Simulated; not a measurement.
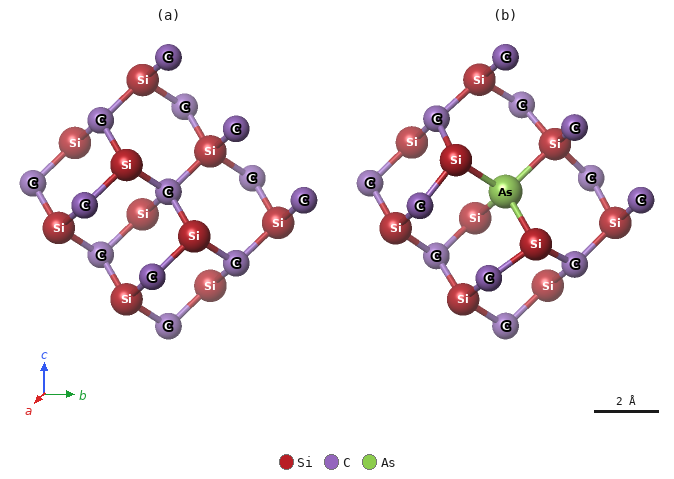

Left: perfect SiC. Right: the same region with one point defect, after relaxing the atoms in a supercell of 64 sites. Style: ball-and-stick. Shown: the atoms within 4.6 Å of one point, in a slice 3.4 Å thick across the line of sight, slightly off an axis.

All numbers below come from DFT, PBEsol, PAW, plane waves. (plane-wave cutoff 420 eV; k-point mesh 1 × 1 × 1; mesh shifted by (0.25, 0.25, 0.25); no spin polarisation) Fermi-Dirac smearing of 0.01 eV. A uniform background neutralises the charged cell. The axes drawn are those of the host's conventional cell.

What kind of defect was made?

Answer. A carbon atom is replaced by arsenic.

The charge state of the cell is −1.

What does the relaxation do around it?

Answer. In the host the C atom has 4 Si at 1.89 Å; the As atom ends with 4 Si at 2.22 Å. Of the host's atoms, a silicon atom moves furthest from its site, by 0.34 Å.

Limits of the set-up: the cell is charged, on a uniform background, and energies carry no finite-size correction.

The PBEsol relaxation behind this (64 atoms in its input) took 22 s of wall time on 7 threads of Arm Neoverse V2. The command was `dft run in.yaml --threads 7 --pin off --max-ram 13300MiB --runs-dir r --events-out ev --progress --plain`. The machine was shared, so the time is rough. The program was a development build.
